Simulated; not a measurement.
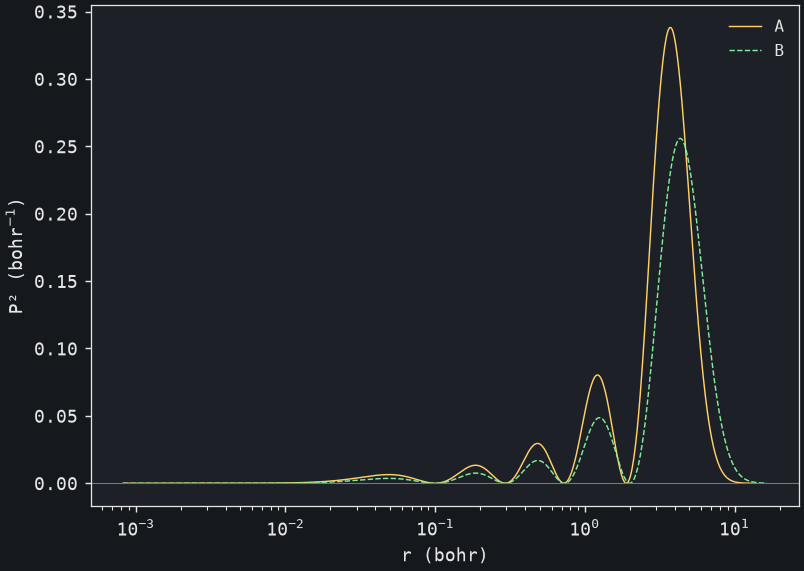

Two charge states of promethium were computed: Pm in [Xe] 4f4 6s2 6p1; Pm⁺ in [Xe] 4f3 6s2 6p1. Theory: scalar-relativistic Kohn-Sham, r2SCAN, spin-unpolarised, spherical densities, finite nucleus (computed with the in-house radial solver).

The plot shows P² of the 6p orbital in both runs (large components where relativistic).

Q: Which curve belongs to which run?

Answer: A is Pm⁺ in [Xe] 4f3 6s2 6p1 (⟨r⟩ = 4.14 bohr, eigenvalue −7.66 eV); B is Pm in [Xe] 4f4 6s2 6p1 (⟨r⟩ = 5.08 bohr, eigenvalue −2.20 eV). Fewer electrons screen less, so the orbital shrinks.

Run times: two timed runs behind this needed 0.12 s of wall time each, on one thread (processor not recorded).
